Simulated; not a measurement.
## Geometry relaxation of GaBH3ClO

The run: geometry relaxation of GaBH3ClO, SMILES O[B](Cl)[GaH2]. Method and program: HF/6-31G*, RHF.

The geometry comes from this level: PBE0-D4/def2-TZVP. Figures and captions count atoms from 1; the log counts them from 0 in places.

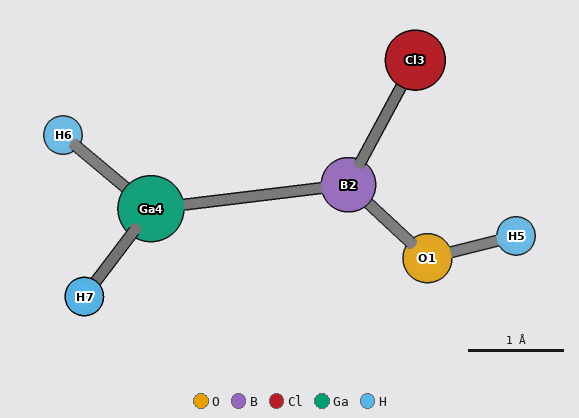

Fig. 1: The starting structure (ball-and-stick view, seen at a tilt; atoms are numbered from 1 in the order of the input). Sticks mark near contacts. Bond lengths as drawn: B–Cl 1.79 Å, B–Ga 2.09 Å, B–O 1.34 Å, Ga–H 1.57 Å and H–O 0.97 Å.

### Input
```yaml
basis:
  gaussian:
    orbitals: "6-31G*"
crystal:
  periodic: [false, false, false]
  atoms:
    - {symbol: O, position_ang: [-0.845500, -1.229100, 0.927100]}
    - {symbol: B, position_ang: [-0.031900, -0.664900, 0.017900]}
    - {symbol: Cl, position_ang: [0.899000, -1.736200, -1.070500]}
    - {symbol: Ga, position_ang: [0.202400, 1.406200, -0.190800]}
    - {symbol: H, position_ang: [-0.850900, -2.194300, 0.905900]}
    - {symbol: H, position_ang: [-0.691300, 2.232500, -1.186100]}
    - {symbol: H, position_ang: [1.318000, 2.185900, 0.596500]}
hamiltonian:
  xc: hf
output: {orbitals: {seedname: orbitals}}
magnetization:
  spin_polarized: false
relax:
  f_tol: 0.002
```

Hardware: 1 thread of Arm Neoverse V2, 24 GiB of memory available, shared host.

Launched with:
```bash
dft run run.yaml --threads 1 --pin off --max-ram 3480MiB --events-out events.jsonl --progress --plain --runs-dir runs
```

### Output
```
The last accepted step is kept in runs//last_step.txt (removed where the run ends without a failure and the disk answers)
Functional definition: HF
  name "HF"
  exchange = exact_x
  correlation = 0
944 factors; integrals over basis functions are off by at most 3.1e-4 eV
mean field evaluation 1: about -67585.4529 eV, gradient 3.1e1 eV
mean field evaluation 2: about -67585.5020 eV, gradient 3.1e1 eV
mean field evaluation 4: about -67587.7567 eV, gradient 3.0e0 eV
mean field evaluation 8: about -67587.7977 eV, gradient 2.3e-4 eV
mean field -67587.79771908 eV, -2483.8057535216 hartree, gradient 1.3e-5 eV, S^2 0.000000; 0 other end points of the search recorded, 0 dependent functions left out
the calculation of the forces begins
reference -67587.79771908 eV, -2483.8057535216 hartree; 32, 32 occupied and 58, 58 virtual orbitals, 944 factors
relax step   1: F+E_penalty+E_count = -67587.79771908 eV  Δ(F+E_penalty+E_count) = +0.000e0 eV  max|allowed force component| = 7.774e-1 eV/Å  Δτ_max = 0.0000 Å  (35 SCF iters, accepted)
these checks for a lower state are left out or cut short: starts, cluster_reference, orbital_swaps, neighbouring_geometries, increment
944 factors; integrals over basis functions are off by at most 3.0e-4 eV
mean field evaluation 16: about -67587.8189 eV, gradient 1.2e-3 eV
mean field -67587.81891037 eV, -2483.8065322869 hartree, gradient 1.5e-5 eV, S^2 0.000000; 0 other end points of the search recorded, 0 dependent functions left out
the calculation of the forces begins
reference -67587.81891037 eV, -2483.8065322869 hartree; 32, 32 occupied and 58, 58 virtual orbitals, 944 factors
relax step   2: F+E_penalty+E_count = -67587.81891037 eV  Δ(F+E_penalty+E_count) = -2.119e-2 eV  max|allowed force component| = 2.087e-1 eV/Å  Δτ_max = 0.0477 Å  (34 SCF iters, accepted)
these checks for a lower state are left out or cut short: starts, cluster_reference, orbital_swaps, neighbouring_geometries, increment
944 factors; integrals over basis functions are off by at most 3.0e-4 eV
mean field -67587.82096635 eV, -2483.8066078428 hartree, gradient 1.4e-5 eV, S^2 0.000000; 0 other end points of the search recorded, 0 dependent functions left out
the calculation of the forces begins
reference -67587.82096635 eV, -2483.8066078428 hartree; 32, 32 occupied and 58, 58 virtual orbitals, 944 factors
relax step   3: F+E_penalty+E_count = -67587.82096635 eV  Δ(F+E_penalty+E_count) = -2.056e-3 eV  max|allowed force component| = 6.797e-2 eV/Å  Δτ_max = 0.0198 Å  (34 SCF iters, accepted)
these checks for a lower state are left out or cut short: starts, cluster_reference, orbital_swaps, neighbouring_geometries, increment
944 factors; integrals over basis functions are off by at most 3.0e-4 eV
mean field -67587.82122057 eV, -2483.8066171854 hartree, gradient 1.2e-5 eV, S^2 0.000000; 0 other end points of the search recorded, 0 dependent functions left out
the calculation of the forces begins
reference -67587.82122057 eV, -2483.8066171854 hartree; 32, 32 occupied and 58, 58 virtual orbitals, 944 factors
relax step   4: F+E_penalty+E_count = -67587.82122057 eV  Δ(F+E_penalty+E_count) = -2.542e-4 eV  max|allowed force component| = 2.072e-2 eV/Å  Δτ_max = 0.0065 Å  (28 SCF iters, accepted)
these checks for a lower state are left out or cut short: starts, cluster_reference, orbital_swaps, neighbouring_geometries, increment
944 factors; integrals over basis functions are off by at most 3.0e-4 eV
mean field evaluation 32: about -67587.7560 eV, gradient 4.4e-1 eV
mean field -67587.82132006 eV, -2483.8066208414 hartree, gradient 1.3e-5 eV, S^2 0.000000; 0 other end points of the search recorded, 0 dependent functions left out
the calculation of the forces begins
reference -67587.82132006 eV, -2483.8066208414 hartree; 32, 32 occupied and 58, 58 virtual orbitals, 944 factors
relax step   5: F+E_penalty+E_count = -67587.82132006 eV  Δ(F+E_penalty+E_count) = -9.948e-5 eV  max|allowed force component| = 1.547e-2 eV/Å  Δτ_max = 0.0029 Å  (27 SCF iters, accepted)
these checks for a lower state are left out or cut short: starts, cluster_reference, orbital_swaps, neighbouring_geometries, increment
944 factors; integrals over basis functions are off by at most 3.0e-4 eV
mean field -67587.82134000 eV, -2483.8066215744 hartree, gradient 2.1e-5 eV, S^2 0.000000; 0 other end points of the search recorded, 0 dependent functions left out
the calculation of the forces begins
reference -67587.82134000 eV, -2483.8066215744 hartree; 32, 32 occupied and 58, 58 virtual orbitals, 944 factors
relax step   6: F+E_penalty+E_count = -67587.82134000 eV  Δ(F+E_penalty+E_count) = -1.995e-5 eV  max|allowed force component| = 2.060e-2 eV/Å  Δτ_max = 0.0035 Å  (25 SCF iters, accepted)
these checks for a lower state are left out or cut short: starts, cluster_reference, orbital_swaps, neighbouring_geometries, increment
944 factors; integrals over basis functions are off by at most 3.0e-4 eV
mean field -67587.82130859 eV, -2483.8066204198 hartree, gradient 2.2e-5 eV, S^2 0.000000; 0 other end points of the search recorded, 0 dependent functions left out
the calculation of the forces begins
reference -67587.82130859 eV, -2483.8066204198 hartree; 32, 32 occupied and 58, 58 virtual orbitals, 944 factors
relax step   7: F+E_penalty+E_count = -67587.82130859 eV  Δ(F+E_penalty+E_count) = +3.142e-5 eV  max|allowed force component| = 3.116e-2 eV/Å  Δτ_max = 0.0020 Å  (26 SCF iters, rejected (line search))
these checks for a lower state are left out or cut short: starts, cluster_reference, orbital_swaps, neighbouring_geometries, increment
944 factors; integrals over basis functions are off by at most 3.0e-4 eV
mean field -67587.82135897 eV, -2483.8066222715 hartree, gradient 6.9e-6 eV, S^2 0.000000; 0 other end points of the search recorded, 0 dependent functions left out
the calculation of the forces begins
reference -67587.82135897 eV, -2483.8066222715 hartree; 32, 32 occupied and 58, 58 virtual orbitals, 944 factors
relax step   8: F+E_penalty+E_count = -67587.82135897 eV  Δ(F+E_penalty+E_count) = -1.897e-5 eV  max|allowed force component| = 2.338e-3 eV/Å  Δτ_max = 0.0010 Å  (26 SCF iters, accepted)
these checks for a lower state are left out or cut short: starts, cluster_reference, orbital_swaps, neighbouring_geometries, increment
944 factors; integrals over basis functions are off by at most 3.0e-4 eV
mean field -67587.82136066 eV, -2483.8066223334 hartree, gradient 4.6e-5 eV, S^2 0.000000; 0 other end points of the search recorded, 0 dependent functions left out
the calculation of the forces begins
reference -67587.82136066 eV, -2483.8066223334 hartree; 32, 32 occupied and 58, 58 virtual orbitals, 944 factors
relax step   9: F+E_penalty+E_count = -67587.82136066 eV  Δ(F+E_penalty+E_count) = -1.682e-6 eV  max|allowed force component| = 1.220e-3 eV/Å  Δτ_max = 0.0006 Å  (21 SCF iters, accepted)
944 factors; integrals over basis functions are off by at most 3.0e-4 eV
mean field evaluation 64: about -67587.2321 eV, gradient 1.8e1 eV
```

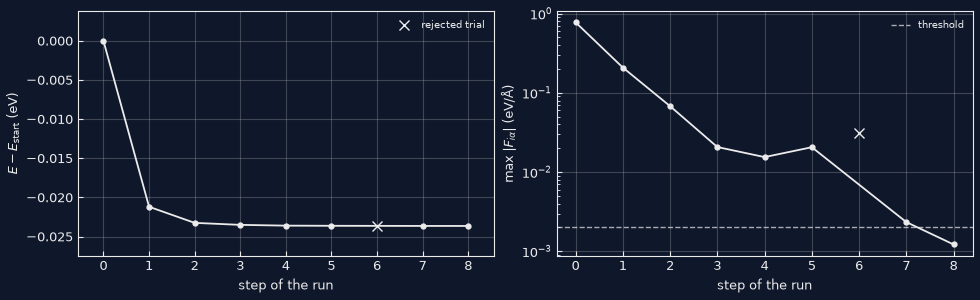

Fig. 2: Progress of the relaxation, step by step (the first geometry is step 0 here and step 1 in the log).

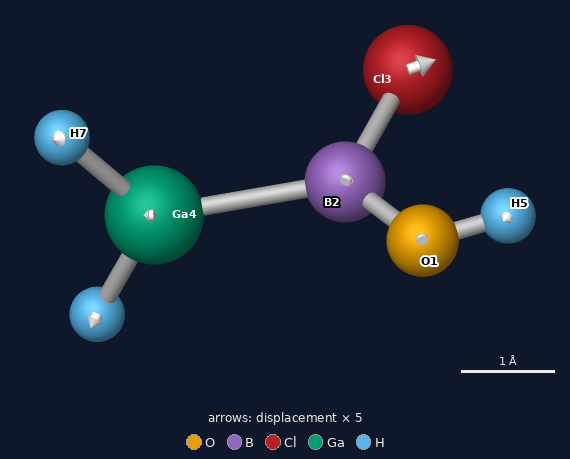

Fig. 3: The starting structure with the displacements as white arrows, magnified 5 times (ball-and-stick view, seen at a tilt). The two geometries are laid on each other by the best rigid fit. After 8 geometry steps the energy has fallen by 0.024 eV. The largest force component goes from 0.78 to 0.0012 eV/Å. The line search rejected the trial step at point 6 (counted from 0) and went back. The atom that moves furthest after the best rigid fit is Cl3 (0.065 Å). Largest moves by element: Cl 0.065 Å, H 0.034 Å, Ga 0.024 Å, B 0.023 Å, O 0.019 Å. Among the contacts that change: B2–Ga4 2.095 → 2.131 Å, B2–Cl3 1.789 → 1.809 Å, O1–H5 0.965 → 0.951 Å, Ga4–H6 1.572 → 1.582 Å. (Atoms are counted from 1 in the order of the input.)

```
mean field -67587.82136066 eV, -2483.8066223334 hartree, gradient 4.6e-5 eV, S^2 0.000000; 1 other end points of the search recorded, 0 dependent functions left out
the calculation of the forces begins
reference -67587.82136066 eV, -2483.8066223334 hartree; 32, 32 occupied and 58, 58 virtual orbitals, 944 factors
Total energy: -67587.82136066 eV, -2483.8066223334 hartree
Atom 0 at    -0.833979    -1.229312     0.912385 Å, force     0.000183    -0.000227    -0.000369 eV/Å
Atom 1 at    -0.020368    -0.679645     0.004310 Å, force    -0.000837    -0.000512     0.001220 eV/Å
Atom 2 at     0.902708    -1.801332    -1.073567 Å, force     0.000366     0.000054    -0.000330 eV/Å
Atom 3 at     0.208211     1.429053    -0.197134 Å, force    -0.000343     0.000496     0.000162 eV/Å
Atom 4 at    -0.859849    -2.179773     0.915839 Å, force     0.000092     0.000321    -0.000267 eV/Å
Atom 5 at    -0.715593     2.254894    -1.181146 Å, force     0.000161    -0.000143    -0.000131 eV/Å
Atom 6 at     1.318670     2.206214     0.619312 Å, force     0.000378     0.000011    -0.000286 eV/Å
Dipole moment:    -0.156156    -0.168935     0.172496 e Å
```

### Trajectory as extended XYZ (Å, eV, eV/Å), 9 frames, from step=1 to step=9
```
7
Properties=species:S:1:pos:R:3:forces:R:3 step=1 energy=-67587.79772
O    -0.8455   -1.2291    0.9271    0.2159  -0.7705  -0.2681
B    -0.0319   -0.6649    0.0179   -0.3695  -0.1401   0.4169
Cl    0.8990   -1.7362   -1.0705    0.1730  -0.3166  -0.2053
Ga    0.2024    1.4062   -0.1908    0.0188   0.3114  -0.0115
H    -0.8509   -2.1943    0.9059   -0.0439   0.7774   0.0722
H    -0.6913    2.2325   -1.1861   -0.1096   0.0724  -0.1016
H     1.3180    2.1859    0.5965    0.1152   0.0659   0.0973
7
Properties=species:S:1:pos:R:3:forces:R:3 step=2 energy=-67587.81891
O    -0.8387   -1.2333    0.9188    0.1100  -0.1581  -0.1289
B    -0.0247   -0.6775    0.0095   -0.1828   0.0683   0.2087
Cl    0.8960   -1.7837   -1.0678    0.1033  -0.1325  -0.1204
Ga    0.2040    1.4272   -0.1921    0.0233   0.0382  -0.0252
H    -0.8519   -2.1873    0.9072   -0.0359   0.1728   0.0453
H    -0.7080    2.2511   -1.1883   -0.0135   0.0059   0.0065
H     1.3231    2.2035    0.6128   -0.0044   0.0054   0.0140
7
Properties=species:S:1:pos:R:3:forces:R:3 step=3 energy=-67587.82097
O    -0.8352   -1.2293    0.9148    0.0579   0.0261  -0.0680
B    -0.0209   -0.6812    0.0044   -0.0408   0.0528   0.0534
Cl    0.8995   -1.8029   -1.0713    0.0207  -0.0323  -0.0257
Ga    0.2111    1.4285   -0.2002   -0.0243   0.0014   0.0253
H    -0.8560   -2.1795    0.9121   -0.0258  -0.0302   0.0289
H    -0.7158    2.2564   -1.1807    0.0111  -0.0086  -0.0025
H     1.3172    2.2082    0.6210    0.0012  -0.0091  -0.0116
7
Properties=species:S:1:pos:R:3:forces:R:3 step=4 energy=-67587.82122
O    -0.8338   -1.2271    0.9126    0.0207  -0.0084  -0.0166
B    -0.0186   -0.6802    0.0041   -0.0088   0.0178  -0.0067
Cl    0.9011   -1.8061   -1.0734   -0.0060   0.0163   0.0122
Ga    0.2068    1.4296   -0.1956    0.0177  -0.0077  -0.0148
H    -0.8577   -2.1774    0.9133   -0.0169  -0.0182   0.0175
H    -0.7160    2.2548   -1.1814   -0.0013  -0.0014   0.0065
H     1.3180    2.2064    0.6205   -0.0054   0.0017   0.0019
7
Properties=species:S:1:pos:R:3:forces:R:3 step=5 energy=-67587.82132
O    -0.8337   -1.2284    0.9131    0.0048  -0.0106  -0.0155
B    -0.0213   -0.6796    0.0033    0.0105   0.0047   0.0089
Cl    0.9020   -1.8033   -1.0729   -0.0058   0.0076   0.0013
Ga    0.2080    1.4293   -0.1968    0.0004  -0.0021  -0.0060
H    -0.8581   -2.1789    0.9144   -0.0082  -0.0007   0.0111
H    -0.7155    2.2547   -1.1812   -0.0004   0.0024   0.0003
H     1.3184    2.2063    0.6201   -0.0012  -0.0013  -0.0001
7
Properties=species:S:1:pos:R:3:forces:R:3 step=6 energy=-67587.82134
O    -0.8341   -1.2286    0.9123    0.0061  -0.0052  -0.0091
B    -0.0203   -0.6804    0.0034    0.0000   0.0206   0.0076
Cl    0.9036   -1.8011   -1.0745   -0.0047  -0.0049   0.0036
Ga    0.2081    1.4291   -0.1970   -0.0003  -0.0099  -0.0020
H    -0.8604   -2.1790    0.9170   -0.0007  -0.0043   0.0000
H    -0.7159    2.2544   -1.1811   -0.0003   0.0026   0.0000
H     1.3187    2.2057    0.6198   -0.0003   0.0011  -0.0001
7
Properties=species:S:1:pos:R:3:forces:R:3 step=7 energy=-67587.82131 accepted=F
O    -0.8334   -1.2297    0.9108   -0.0200   0.0112   0.0312
B    -0.0193   -0.6792    0.0042   -0.0026  -0.0178  -0.0095
Cl    0.9022   -1.8020   -1.0735    0.0116   0.0008  -0.0090
Ga    0.2083    1.4295   -0.1971    0.0023   0.0017   0.0008
H    -0.8606   -2.1801    0.9170    0.0089   0.0044  -0.0132
H    -0.7159    2.2549   -1.1811    0.0009  -0.0007   0.0010
H     1.3187    2.2067    0.6196   -0.0009   0.0004  -0.0012
7
Properties=species:S:1:pos:R:3:forces:R:3 step=8 energy=-67587.82136
O    -0.8339   -1.2290    0.9122    0.0006  -0.0011  -0.0005
B    -0.0202   -0.6798    0.0039   -0.0010   0.0023   0.0023
Cl    0.9029   -1.8014   -1.0739   -0.0004  -0.0011   0.0004
Ga    0.2082    1.4290   -0.1971   -0.0003  -0.0007  -0.0004
H    -0.8600   -2.1795    0.9163    0.0005  -0.0003  -0.0013
H    -0.7157    2.2547   -1.1811    0.0003   0.0006   0.0000
H     1.3186    2.2060    0.6196    0.0002   0.0004  -0.0004
7
Properties=species:S:1:pos:R:3:forces:R:3 step=9 energy=-67587.82136
O    -0.8340   -1.2293    0.9124    0.0002  -0.0002  -0.0004
B    -0.0204   -0.6796    0.0043   -0.0008  -0.0005   0.0012
Cl    0.9027   -1.8013   -1.0736    0.0004   0.0001  -0.0003
Ga    0.2082    1.4291   -0.1971   -0.0003   0.0005   0.0002
H    -0.8598   -2.1798    0.9158    0.0001   0.0003  -0.0003
H    -0.7156    2.2549   -1.1811    0.0002  -0.0001  -0.0001
H     1.3187    2.2062    0.6193    0.0004   0.0000  -0.0003
```

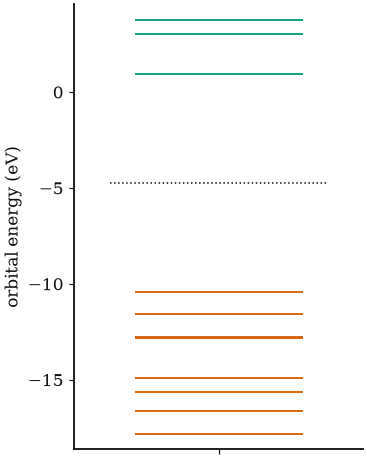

Fig. 4: Orbital energies near the frontier; the dotted line parts filled from empty levels, and levels within 0.02 eV of each other stand side by side. Highest filled −10.40 eV, lowest empty 0.96 eV, 11.36 eV apart.

### Summary

| quantity | value |
| --- | --- |
| outcome | converged |
| total energy | −2483.806622 hartree |
| basis functions | 90 |
| largest force | 0.002 eV/Å |
| SCF solution under orbital rotations | stable |
| HOMO | −10.40 eV |
| LUMO | 0.96 eV |
| dipole moment | 1.38 D |
| wall time | 28 s |
| peak memory | 0.18 GiB |
